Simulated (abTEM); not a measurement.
# OsO₂ along [001]: contrast against defocus

OsO₂ in the tetragonal space group P4₂/mnm; a = 4.500 Å and c = 3.197 Å. Simulated picture (abTEM, multislice) for a parallel beam of 100 keV electrons through 13 Å of crystal, with a spherical aberration of 10 µm and a 35 mrad aperture. Underfocus counts as positive. On the right, the intensity at the marked columns in five pictures at separate settings of the focus.

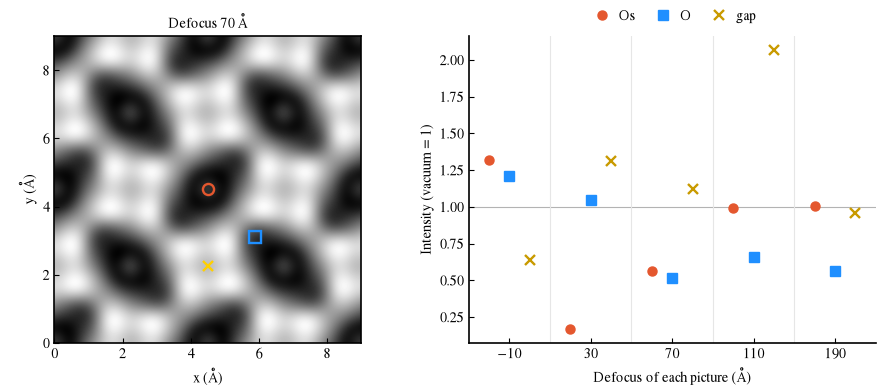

The Os column is dark at a defocus of 30 Å (0.17 of the vacuum level) and bright at −10 Å (1.32). So a spot's brightness alone doesn't tell whether an atom sits there. In the picture shown, the darkest of these places is the O column (0.51) and the brightest the gap (1.12).

Run time: 3.4 s on 1 thread of Intel Xeon 6975P-C (Granite Rapids), shared host (abTEM, HRTEM image, OsO2).
